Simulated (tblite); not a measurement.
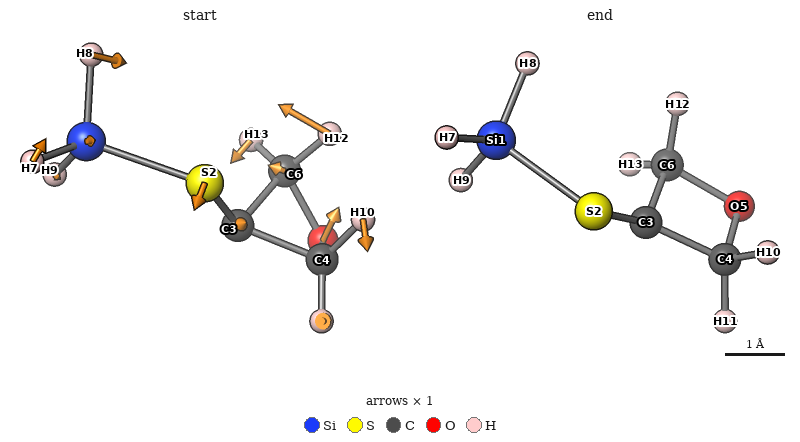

The structure of C$_{3}$H$_{7}$OSSi (multiplicity 2) before (left) and after (right) a relaxation, at one scale. The orange arrows give the displacements, at their true length.

The picture is a ball-and-stick view, seen from a free direction.

These are results of GFN2-xTB geometry optimisation, gas phase in tblite, not measurements. 

Question: What changed between the two?

Answer: Over 93 geometry steps the energy falls by 1.576 eV. The largest move after the best rigid fit is that of H12, 1.03 Å. Largest moves by element: H 1.03 Å, O 0.72 Å, S 0.55 Å, C 0.34 Å, Si 0.22 Å. Among the contacts that change: S2–C3 1.783 → 1.714 Å, C3–C4 1.545 → 1.493 Å, C3–C6 1.533 → 1.495 Å, C4–H10 1.119 → 1.098 Å. Bond angles that change, for instance: S2–C3–C6 116.1° → 131.4°, S2–C3–C4 114.7° → 128.9°, C4–C3–C6 76.3° → 87.6°. Among other motions, torsion angles change about Si1–S2 by about 40°. The run took 0.44 s on 1 thread of Arm Neoverse V2 (shared host).
